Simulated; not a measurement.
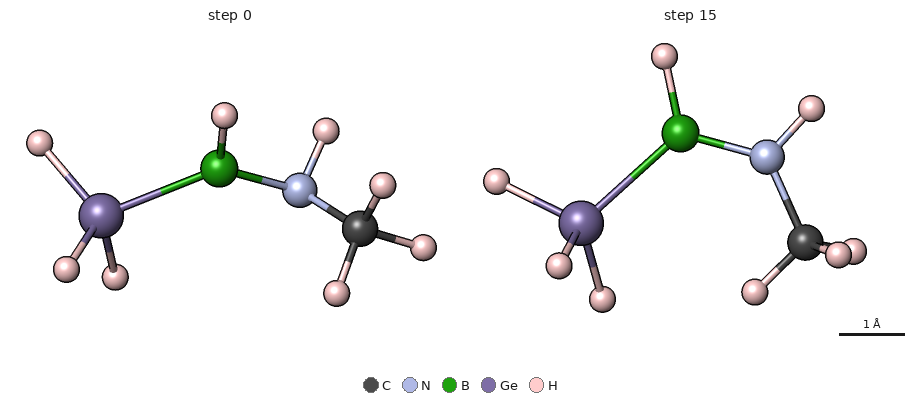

The structure of CH8BGeN before (left) and after (right) a relaxation, at one scale.

The picture is a ball-and-stick view, seen at a tilt.

The run was meant to prepare an end point of a later path (torsion) calculation, from a guessed geometry; whether the relaxed structure still is that end point isn't judged here.

All numbers below come from RKS PBE0-D4/def2-SVP. Set-up: no spin polarisation; force threshold 0.015 eV/Å; at most 40 steps.

> Summarise the run.

After 14 accepted moves (15 points after the start) the energy has fallen by 1.941 eV. Largest force component: 2.6 eV/Å at the start, 0.011 eV/Å at the end. The line search rejected the trial step at point 14 of the run, counted from 0. The atom that moves furthest after the best rigid fit is an H atom (1.48 Å). By element the largest moves are H 1.48 Å, N 0.88 Å, B 0.58 Å, C 0.34 Å, Ge 0.33 Å. Some distances before and after: B–N 1.504 → 1.388 Å, C–H 1.176 → 1.103 Å, B–Ge 2.007 → 2.071 Å, Ge–H 1.493 → 1.548 Å. Among the angles between lasting bonds that change: C–N–B 107.8° → 129.3°, B–N–H 106.2° → 117.5°, B–Ge–H 105.4° → 113.7°. Among other motions, groups turn about B–Ge by about 45°.

Timing: the PBE0-D4/def2-SVP relaxation behind this (12 atoms in its input) took 46 s of wall time on 2 threads of Intel Xeon Platinum 8488C (Sapphire Rapids), with a peak memory of 0.29 GiB. Launch command: `dft run input.yaml --threads 2 --pin off --max-ram 3072MiB --backend cpu --events-out ev --progress --plain --runs-dir out`. The host was shared with other jobs. The program was a development build.
